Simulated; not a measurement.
# A look at 76SiO₂–24K₂O (mol %) glass

A 76SiO₂–24K₂O (mol %) glass at 2.41 g/cm³. The cell comes from a melt at 4000 K, run with the pair potential of Pedone and co-workers (2006) and cooled to 300 K at 25 K/ps. After that cell and atoms were relaxed with PBE, which took the density from 2.46 to 2.41 g/cm³. The frame is the periodic cell; solids at its faces reach over the edge.

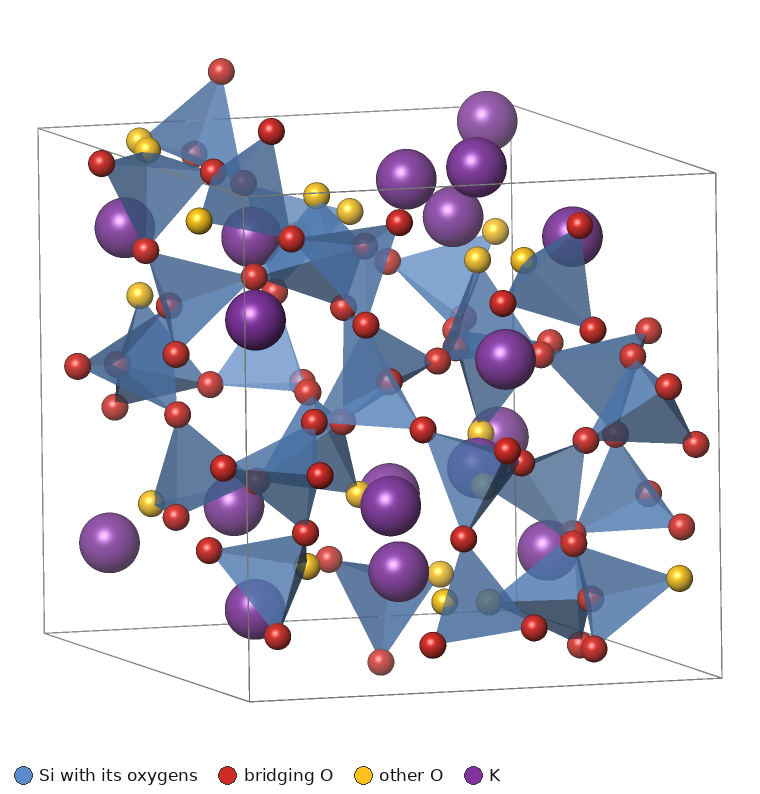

Each solid has a Si atom inside and that atom's oxygens at its corners. 49 of the 67 oxygens (red) bridge: they belong to two or more such atoms. The other 18 (yellow) don't. Neighbouring polyhedra share one corner each, never an edge. From a yellow oxygen the nearest K is 2.6 Å away on average, from a red one 3.1 Å: K sits where the network is cut.

Unless a measurement is named, the values are calculated.

Run time: 7.9 min on 4 threads of Intel Xeon Platinum 8488C (Sapphire Rapids), shared host (cell relaxation, PBE, K18Si29O67, 114 atoms, k-mesh 1×1×1, cutoff 420 eV).
